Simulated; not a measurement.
## How the smearing shapes the phonons of Ta-Al-Ta stack of (100) layers

Wanted: frequencies of Ta-Al-Ta stack of (100) layers solved wavevector by wavevector at several smearings. The first relaxation steps of the session are not shown, so no cell shown is the starting entry, unless a step says so.

Calculated with an electronic-structure code; DFT PBEsol, scalar-relativistic, plane waves, PAW; PAW set soft_1.

## Step 1: The cell after earlier relaxation steps

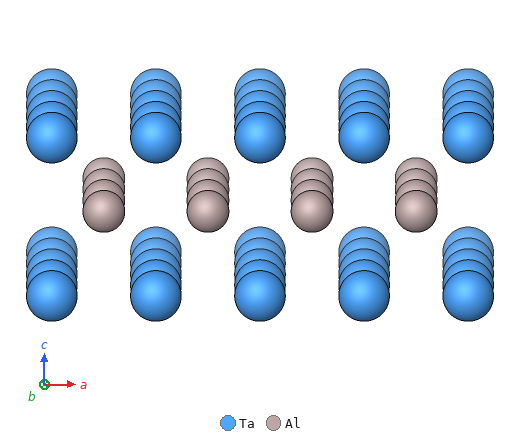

The starting structure, seen nearly edge on (tantalum blue, aluminium light grey). 4×4×1 cells are drawn. Some periodic images of atoms are drawn too.

The cell holds 3 atoms: 2 Ta and 1 Al. Cell: a = 2.706 Å, b = 2.706 Å, c = 31.900 Å, α = 90.0°, β = 90.0°, γ = 90.0°. Vacuum lies along c.

## Step 2: Relaxing tightly for phonons

Residual forces and stress shift phonon frequencies, so the cell is relaxed again, with tight thresholds and the mesh and smearing of this input. Earlier relaxation steps are not shown.

Contents of input.yaml:

```yaml
crystal:
  lattice:
    - [2.7063522793, 0.0, 0.0]
    - [0.0, 2.7063522793, 0.0]
    - [0.0, 0.0, 31.9000003]
  atoms:
    - { symbol: Ta, position: [0.0, 0.0, 0.1710396533] }
    - { symbol: Al, position: [0.5, 0.5, 0.2358934147] }
    - { symbol: Ta, position: [0.0, 0.0, 0.3007471761] }
  periodic: [true, true, false]
kpoints:
  mp_grid: { grid: [12, 12, 1] }
hamiltonian:
  xc: pbesol
  pseudopotentials: { kind: paw, paw: { folder: soft_1 }, xc_functional: pbe }
scf:
  occupations: { method: methfessel_paxton, width: 0.2 }
output:
  forces: true
  stress: true
  eigenvalues: true
relax:
  adjacent_minimum: "off"
  f_tol: 0.001
  max_steps: 60
  cell: { stress_2d_tol: 0.002 }
```

The run is started by

```bash
$ dft run input.yaml --threads 4 --pin off --max-ram 12288MiB --backend cpu --events-out ev --progress --plain --runs-dir out
```

Numbers of over 12 decimals in the logs are rounded to 6 here.

The program printed:

```text
[the first part of the log is left out]
  E_paw        = -16819.483676  (= ΣΔE_a)
  E_vpaw       = -213.339203  (= ΣTr[D̂ρ^β])
  E_aug_tail   = 0.000198  (compensation charges beyond the density's cutoff)
  E_ewald      = 27177.252467
  E_core_change = 0.446565  (= ΣΔE_core)
  E_smearing   = -0.010119  (= −TS)
  E_closure    = -0.000000  (closes the sum)
  Σ components = -20136.707941   (vs F -20136.707941, Δ=0.00e0)
--- Forces (eV/Å), atoms counted from 1 ---
  atom   1  Ta     0.00000000     0.00000000    -0.00000299
  atom   2  Al     0.00000000     0.00000000     0.00000000
  atom   3  Ta     0.00000000     0.00000000     0.00000299
  max |Σ_I F_I| component: 1.97e-31 eV/Å
--- 2D stress c σ (N/m, compression-positive) ---
        0.000041       0.000000       0.000000
        0.000000       0.000041       0.000000
        0.000000       0.000000       0.000000
  P = ½ c Tr σ = 0.0000 N/m
--- Band table (eV; the first three rows and the last of 28) ---
  k-point 0: bands = ["-72.8331", "-72.8330", "-39.5328", "-39.5182", "-38.6553", "-38.6553", "-38.6549", "-38.6549", "-14.7767", "-11.8479", "-9.6862", "-7.8723", "-7.7920", "-5.9551", "-5.5633", "-5.1688", "-1.9610", "-1.9610", "-1.5464"]
  k-point 1: bands = ["-72.8265", "-72.8264", "-39.5220", "-39.5077", "-38.7508", "-38.7503", "-38.6473", "-38.6469", "-14.6235", "-11.6152", "-9.4812", "-7.6869", "-7.6040", "-5.8501", "-5.5926", "-5.3330", "-2.4411", "-1.9074", "-1.6270"]
  k-point 2: bands = ["-72.8084", "-72.8083", "-39.4925", "-39.4791", "-39.0056", "-39.0048", "-38.6254", "-38.6251", "-14.1868", "-10.9932", "-8.9888", "-7.1132", "-7.1129", "-5.8437", "-5.8306", "-5.4503", "-3.1269", "-1.7614", "-1.6200"]
  k-point 27: bands = ["-72.6369", "-72.6368", "-39.7848", "-39.7848", "-39.7839", "-39.7839", "-39.2207", "-39.2126", "-9.7836", "-9.4895", "-7.9057", "-7.9057", "-6.1971", "-6.1971", "-5.4813", "-2.6083", "-2.0349", "-2.0349", "-1.5282"]
--- Relaxed structure (4 steps of the walk, 4 accepted, 1 SCFs on fresh bases) ---
  F+E_penalty+E_count = -20136.70794127 eV   max|allowed force component| = 2.993e-6 eV/Å   (the final SCF, on the basis selected at the relaxed cell)
  cell:  # Å, volume = 233.7437 Å³
    - [2.706915, 0, 0.0]
    - [0, 2.706915, 0.0]
    - [0.0, 0.0, 31.9000003]
  atoms:
    - { symbol: Ta, position: [0, 0, 0.171091] }
    - { symbol: Al, position: [0.5, 0.5, 0.235893] }
    - { symbol: Ta, position: [0, 0, 0.300696] }
```

Elapsed: 16 s, on 4 threads of Arm Neoverse V1, shared host; peak memory 0.57 GiB; 59 s of CPU time.

Little changed from the start: no atom moved by 0.005 Å and no cell edge by 0.1 %.

This step gave:

- metallic on mesh: yes
- gap on the k-mesh: 0 eV

## Step 3: Phonons along a line: Fermi–Dirac smearing of 0.1 eV

The smearing blurs the Fermi surface that screens the phonons; a Fermi–Dirac width is an electronic temperature.

Contents of input.yaml:

```yaml
crystal:
  lattice:
    - [2.7069152128, 0.0, 0.0]
    - [0.0, 2.7069152128, 0.0]
    - [0.0, 0.0, 31.9000003]
  atoms:
    - { symbol: Ta, position: [0.0, 0.0, 0.171090582] }
    - { symbol: Al, position: [0.5, 0.5, 0.2358934147] }
    - { symbol: Ta, position: [0.0, 0.0, 0.3006962474] }
  periodic: [true, true, false]
kpoints:
  mp_grid: { grid: [16, 16, 1] }
hamiltonian:
  xc: pbesol
  pseudopotentials: { kind: paw, paw: { folder: soft_1 }, xc_functional: pbe }
scf:
  occupations: { method: fermi_dirac, width: 0.1 }
output:
  eigenvalues: true
phonons:
  method: dfpt
  qpoints:
    - [0, 0, 0]
    - [0.0, 0.0625, 0.0]
    - [0.0, 0.1875, 0.0]
    - [0.0, 0.3125, 0.0]
    - [0.0, 0.4375, 0.0]
```

The program printed:

```text
Warning: crystal.symmetry: narrowed to the stabiliser of the run's FFT grids — unitary ops 16 → 8. A phonons.method: dfpt run fills in the rows of the dynamical matrix that it does not solve by its symmetry operations, which is exact only for operations that map its FFT grids onto themselves: filled in by any other, the frequencies could depend on the order in which like atoms are typed, or, by more than the grids' own error, on where the crystal sits among the grids' points. Excluded: 8 operations. The run can therefore solve more perturbations, solve them on more k-points, or both, and cost more. [rest of the remark cut]
[...]
Crystal: 3 atoms, lattice volume = 233.744 Å³
Basis set: ecut = 420 eV, 4639 PW (Γ), exchange–correlation on 40×40×432 points (8 copies of the dense FFT grid, shifted against one another)
Bands: 19, of which v1, the nominal top of the filled ones, is band 15 counted from 1 (14 counted from 0)
Symmetry: 16 space group operations
k-points: 45 of 256 (irreducible under 8 space group operations)
[...]
SCF iter   1: F=—  HF=-20138.523126 eV  |F-HF|=—  |Δ(HF+E_count)|=         —  Δρ=2.88e-2  dr2=1.06e1  ethr=3.10e-3  ⟨swp⟩=13.3  Hψ=7523  notcnv=0
[...]
SCF iter  11: F=-20136.772087 eV  HF=-20136.772087 eV  |F-HF|=1.31e-9  |Δ(HF+E_count)|=   8.54e-9  Δρ=8.46e-8  dr2=9.26e-12  ethr=1.00e-12  ⟨swp⟩=12.6  Hψ=8606  notcnv=0
SCF 1 converged in 11 iterations: F = -20136.772087 eV  dr2 = 9.26e-12
[...]
NSCF: frozen V_eff on 45 k-points
WARN: eigensolver did not converge (k=1): 1 band(s) unlocked after 2 eigensolves, warm-restarted (20 sweeps on the last) at ethr=1.16e-12 eV (storage-precision floor; scheduled 1.00e-12 eV) (lowest unlocked band 18, counted from 0; max residual 2.14e-3 eV among the unlocked bands, 2.14e-3 eV over every band; other slots of this pass that fall short are told together in one closing line; warning suppressed until the next SCF loop or pass starts)
WARN: eigensolver did not converge in 8 slots of this pass, the one above among them; of largest residual over every band (k=1): 1 band(s) unlocked (lowest unlocked band 18, counted from 0; max residual 2.14e-3 eV among the unlocked bands, 2.14e-3 eV over every band); of lowest unlocked band (k=1): band 18
[...]
DFPT response loops at q = (0, 0, 0) (fractional): preconditioner auto → none (partly filled bands, converged f_vac=0.708); β = 0.50; Broyden in place of MSR1
[...]
SCF converged after 11 iterations
Free energy (F): -20136.772087 eV
[...]
Internal energy: -20136.642564 eV  (E = F + TS)
E sigma→0 (E₀):  -20136.707325 eV
Entropy (-TS):   -0.129523 eV (-43.174 meV/atom)
Fermi energy:    -5.259706 eV
[...]
--- Band table (eV; the first three rows and the last of 45) ---
  k-point 0: bands = [... 11 lower, -7.8473, -7.7669, -5.9416, -5.5518, -5.1507, -1.9463, -1.9463, -1.5323]
  k-point 1: bands = [... 11 lower, -7.7438, -7.6602, -5.8819, -5.5645, -5.2446, -2.2392, -1.9159, -1.5863]
  k-point 2: bands = [... 11 lower, -7.4225, -7.3579, -5.7220, -5.6571, -5.4890, -2.8172, -1.8289, -1.6416]
  k-point 44: bands = [... 11 lower, -7.8864, -6.1790, -6.1790, -5.4734, -2.6022, -2.0182, -2.0182, -1.4985]
--- Phonons (Γ-DFPT): 6 representative perturbations + reference (Σ response iterations 34) ---
  ASR residual: 8.902e-4 → 0.000e0 eV/Å²; symmetrization residual: 2.950e-6 eV/Å²
  The last average, over the group as it would stand without the narrowing to the FFT grids, took up to 1.156e-7 eV/Å² of the zone centre's force constants
  ASR residual per site (eV/Å²): 8.90e-4 3.87e-5 8.90e-4
  Γ frequencies (cm⁻¹): 0.00 0.00 0.00 68.74 68.74 86.93 227.98 227.98 334.20
  non-analytic LO–TO correction: not included (Born effective charges unavailable; polar crystals: no LO–TO splitting at Γ)
--- Phonons (arbitrary-q DFPT): 5 explicit q-points ---
  q = [0, 0, 0] (of the zone-centre solve; hermiticity 5.72e-7, symmetrization 1.38e-13, taken by the last average 1.12e-8): -0.00 0.00 0.00 68.74 68.74 86.93 227.98 227.98 334.20
  q = [0, 0.0625, 0] (9 solved perturbations on 144 of 256 k-point pairs; hermiticity 2.87e-7, symmetrization 2.78e-9, taken by the last average 2.77e-8): -10.82 8.27 35.96 67.78 77.44 85.97 227.35 234.06 335.07
[...]
sum rule: each row above includes the acoustic sum rule's correction from the zone centre's row sums; it moved no ω² by more than (1.16 cm⁻¹)²
```

Run time: 14 min. Hardware: 4 threads; peak memory 1.7 GiB.

Each wavevector solved by linear response. Table of frequency by |q| along the line; 7 of 9 lines:

| \|q\| along the line (Å⁻¹) | mode 1 (cm⁻¹) | mode 2 (cm⁻¹) | mode 3 (cm⁻¹) | mode 4 (cm⁻¹) | mode 5 (cm⁻¹) | mode 6 (cm⁻¹) | mode 7 (cm⁻¹) |
| --- | --- | --- | --- | --- | --- | --- | --- |
| 0.000 | 0 | 0 | 0 | 68.7 | 68.7 | 86.9 | 228 |
| 0.145 | -10.8 | 8.27 | 36.0 | 67.8 | 77.4 | 86.0 | 227 |
| 0.435 | -22.9 | 46.2 | 60.7 | 64.5 | 111 | 114 | 223 |
| 0.725 | -32.0 | 35.8 | 58.7 | 81.0 | 144 | 150 | 220 |
| 1.016 | -50.0 | 22.0 | 53.7 | 92.5 | 175 | 184 | 218 |

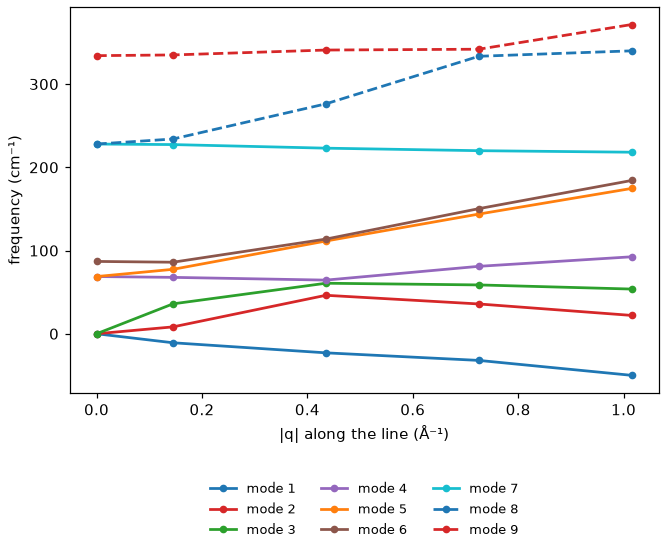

Frequency, plotted against |q| along the line.

## Step 4: Phonons along a line: Fermi–Dirac smearing of 0.25 eV

Each wavevector is solved by itself, so no interpolation smooths a dip of the branch.

input.yaml: that of step 3 with these lines changed.

```diff
@@ -16,3 +16,3 @@
 scf:
-  occupations: { method: fermi_dirac, width: 0.1 }
+  occupations: { method: fermi_dirac, width: 0.25 }
 output:
```

Wider smearing eases the sum over k-points of a metal but moves the result away from its zero-temperature value.

The program printed:

```text
[...]
band count auto-derived: 22 (N_el = 29.0; filled up to band 15; 19 by the electrons, moments and atoms)
[...]
Crystal: 3 atoms, lattice volume = 233.744 Å³
Basis set: ecut = 420 eV, 4639 PW (Γ), exchange–correlation on 40×40×432 points (8 copies of the dense FFT grid, shifted against one another)
Bands: 22, of which v1, the nominal top of the filled ones, is band 15 counted from 1 (14 counted from 0)
Symmetry: 16 space group operations
k-points: 45 of 256 (irreducible under 8 space group operations)
[...]
SCF iter   1: F=—  HF=-20138.739621 eV  |F-HF|=—  |Δ(HF+E_count)|=         —  Δρ=2.80e-2  dr2=1.00e1  ethr=3.10e-3  ⟨swp⟩=13.7  Hψ=8705  notcnv=0
[...]
SCF iter  11: F=-20137.056396 eV  HF=-20137.056396 eV  |F-HF|=2.36e-10  |Δ(HF+E_count)|=  3.27e-11  Δρ=3.87e-8  dr2=3.93e-12  ethr=1.00e-12  ⟨swp⟩=17.1  Hψ=8985  notcnv=0
SCF 1 converged in 11 iterations: F = -20137.056396 eV  dr2 = 3.93e-12
[...]
SCF converged after 11 iterations
Free energy (F): -20137.056396 eV
[...]
Internal energy: -20136.440706 eV  (E = F + TS)
E sigma→0 (E₀):  -20136.748551 eV
Entropy (-TS):   -0.615690 eV (-205.230 meV/atom)
Fermi energy:    -5.128353 eV
[...]
--- Band table (eV; the first three rows and the last of 45) ---
  k-point 0: bands = [... 11 lower, -7.7610, -7.6808, -5.8617, -5.5019, -5.0946, -1.8580 (-1.8580°), -1.8580 (-1.8580°), -1.4444 (-1.4444°), ... 3 higher]
  k-point 1: bands = [... 11 lower, -7.6576, -7.5741, -5.8009, -5.5131, -5.1880, -2.1537, -1.8275 (-1.8275°), -1.5033 (-1.5033°), ... 3 higher]
  k-point 2: bands = [... 11 lower, -7.3363, -7.2716, -5.6350, -5.6001, -5.4345, -2.7383, -1.7403, -1.5670 (-1.5670°), ... 3 higher]
  k-point 44: bands = [... 11 lower, -7.7982, -6.0936, -6.0936, -5.3865, -2.5216, -1.9440, -1.9440, -1.4160, ... 3 higher]
  ° read free of the cell's end (the report's vacuum.weakly_bound_levels)
[...]
ASR residual: 2.128e-3 → 0.000e0 eV/Å²; symmetrization residual: 3.089e-6 eV/Å²
[...]
ASR residual per site (eV/Å²): 2.13e-3 3.68e-5 2.13e-3
  Γ frequencies (cm⁻¹): 0.00 0.00 0.00 67.05 67.05 87.13 227.37 227.37 336.95
[...]
--- Phonons (arbitrary-q DFPT): 5 explicit q-points ---
[...]
```

Elapsed: 16 min, on 4 threads; peak memory 1.8 GiB; 63 min of CPU time.

Each wavevector solved by linear response. Frequency against |q| along the line; 7 of 9 lines:

| \|q\| along the line (Å⁻¹) | mode 1 (cm⁻¹) | mode 2 (cm⁻¹) | mode 3 (cm⁻¹) | mode 4 (cm⁻¹) | mode 5 (cm⁻¹) | mode 6 (cm⁻¹) | mode 7 (cm⁻¹) |
| --- | --- | --- | --- | --- | --- | --- | --- |
| 0.000 | 0 | 0 | 0 | 67.0 | 67.0 | 87.1 | 227 |
| 0.145 | -9.74 | 8.36 | 37.4 | 66 | 76.4 | 86.9 | 227 |
| 0.435 | -22.2 | 47.5 | 59.2 | 69.3 | 115 | 116 | 224 |
| 0.725 | -30.8 | 45.7 | 66.7 | 83.3 | 150 | 158 | 220 |
| 1.016 | -37.1 | 34.3 | 66.3 | 102 | 176 | 186 | 218 |

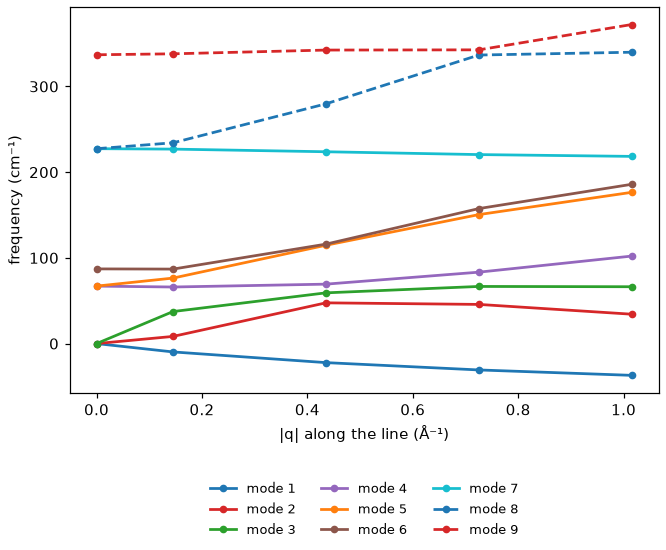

Frequency, plotted against |q| along the line.

Against step 3 (now smearing width 0.25 eV), the free energy moves by -94.8 meV an atom.

## Step 5: Phonons along a line: Fermi–Dirac smearing of 0.04 eV

The smearing blurs the Fermi surface that screens the phonons; a Fermi–Dirac width is an electronic temperature.

input.yaml: that of step 4 with these lines changed.

```diff
@@ -16,3 +16,3 @@
 scf:
-  occupations: { method: fermi_dirac, width: 0.25 }
+  occupations: { method: fermi_dirac, width: 0.04 }
 output:
```

Narrower smearing comes nearer the zero-temperature value but asks more of the mesh.

The program printed:

```text
[...]
Crystal: 3 atoms, lattice volume = 233.744 Å³
Basis set: ecut = 420 eV, 4639 PW (Γ), exchange–correlation on 40×40×432 points (8 copies of the dense FFT grid, shifted against one another)
Bands: 19, of which v1, the nominal top of the filled ones, is band 15 counted from 1 (14 counted from 0)
Symmetry: 16 space group operations
k-points: 45 of 256 (irreducible under 8 space group operations)
[...]
SCF iter   1: F=—  HF=-20138.490588 eV  |F-HF|=—  |Δ(HF+E_count)|=         —  Δρ=2.90e-2  dr2=1.07e1  ethr=3.10e-3  ⟨swp⟩=14.4  Hψ=7826  notcnv=0
[...]
SCF iter  12: F=-20136.712598 eV  HF=-20136.712598 eV  |F-HF|=9.09e-10  |Δ(HF+E_count)|=   5.54e-9  Δρ=4.50e-8  dr2=4.19e-12  ethr=1.00e-12  ⟨swp⟩=14.1  Hψ=7341  notcnv=0
SCF 1 converged in 12 iterations: F = -20136.712598 eV  dr2 = 4.19e-12
[...]
SCF converged after 12 iterations
Free energy (F): -20136.712598 eV
[...]
Internal energy: -20136.686612 eV  (E = F + TS)
E sigma→0 (E₀):  -20136.699605 eV
Entropy (-TS):   -0.025986 eV (-8.662 meV/atom)
Fermi energy:    -5.287839 eV
[...]
--- Band table (eV; the first three rows and the last of 45) ---
  k-point 0: bands = [... 11 lower, -7.8629, -7.7825, -5.9567, -5.5632, -5.1635, -1.9625, -1.9625, -1.5484]
  k-point 1: bands = [... 11 lower, -7.7595, -7.6758, -5.8971, -5.5762, -5.2575, -2.2551, -1.9321, -1.6018]
  k-point 2: bands = [... 11 lower, -7.4382, -7.3736, -5.7381, -5.6695, -5.5013, -2.8322, -1.8451, -1.6560]
  k-point 44: bands = [... 11 lower, -7.9030, -6.1952, -6.1952, -5.4876, -2.6167, -2.0328, -2.0328, -1.5160]
[...]
ASR residual: 2.211e-4 → 0.000e0 eV/Å²; symmetrization residual: 3.142e-6 eV/Å²
[...]
ASR residual per site (eV/Å²): 2.21e-4 3.48e-5 2.21e-4
  Γ frequencies (cm⁻¹): 0.00 0.00 0.00 69.47 69.47 87.07 227.96 227.96 333.65
[...]
--- Phonons (arbitrary-q DFPT): 5 explicit q-points ---
[...]
```

Run time: 14 min. Hardware: 4 threads; peak memory 1.7 GiB.

Each wavevector solved by linear response. Frequency against |q| along the line; 7 of 9 lines:

| \|q\| along the line (Å⁻¹) | mode 1 (cm⁻¹) | mode 2 (cm⁻¹) | mode 3 (cm⁻¹) | mode 4 (cm⁻¹) | mode 5 (cm⁻¹) | mode 6 (cm⁻¹) | mode 7 (cm⁻¹) |
| --- | --- | --- | --- | --- | --- | --- | --- |
| 0.000 | 0 | 0 | 0 | 69.5 | 69.5 | 87.1 | 228 |
| 0.145 | -12.3 | 8.1 | 34.2 | 68.5 | 77.9 | 84.9 | 227 |
| 0.435 | -23.6 | 45.0 | 57.2 | 60.6 | 109 | 112 | 222 |
| 0.725 | -29.9 | 12.9 | 54.4 | 77.8 | 137 | 144 | 219 |
| 1.016 | -59.6 | -12.3 | 44.4 | 88.2 | 172 | 181 | 218 |

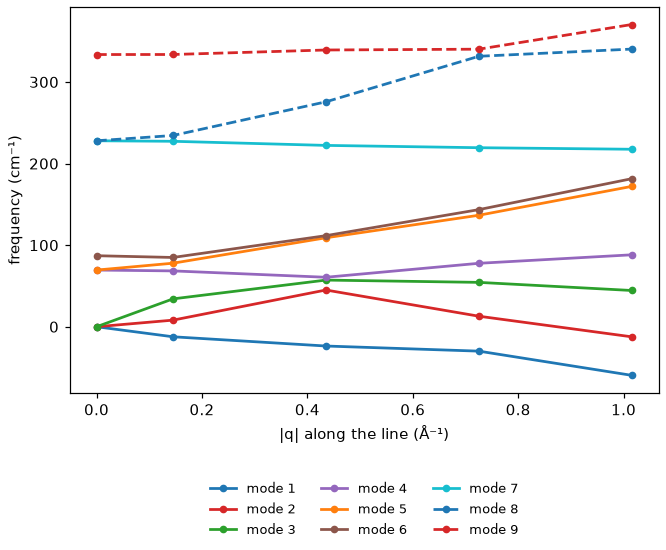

Frequency, plotted against |q| along the line.

Against step 3 (now smearing width 0.04 eV), the free energy moves by +19.8 meV an atom.

[end of part 1 of 2]

[Logs are printed without paths, hosts, clocks, repeated set-up lines and the standing remarks that a program may print on its own settings, such as how far it seeks lower states.]

[Hosts, paths, dates, database ids (printed as entryN), source tags and the programs' standing remarks are cut or masked in the printed files.]
